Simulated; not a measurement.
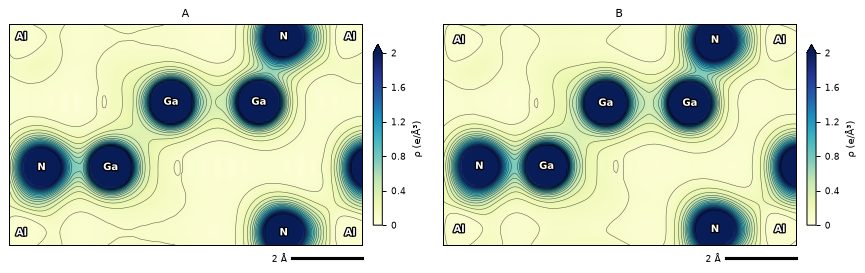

AlGa$_{3}$N$_{2}$. The valence pseudo-density of two cells that differ in size and shape, on the (110) plane of each (indices in the axes of the calculation cell), at one length scale and on one colour scale: A has 14.0 Å³ an atom and B 12.7.

Method: DFT PBE, scalar-relativistic, plane waves, PAW.

In a PAW calculation such maps are meaningful between the atoms, not at the nuclei.

What does the compression do to the bonding and the properties?

From the larger cell to the smaller, the shortest Ga–Ga contact goes from 2.50 to 2.39 Å, and the density at its midpoint from 0.4 to 0.44 e/Å³, the ELF there from 0.70 to 0.65; Ga–N goes from 1.97 to 1.92 Å; Al–N goes from 1.89 to 1.85 Å, and the density at its midpoint from 0.69 to 0.74 e/Å³; the pressure goes from 0.0 to 13 GPa.

Wall times with 6 atoms in the input: PBE fixed-volume relaxation, 58 s; PBE single point, 2.1 min. They ran on one thread of Intel Xeon at 2.7 GHz. This isn't a like-for-like benchmark. The hosts were shared with other jobs. The program was a development build.
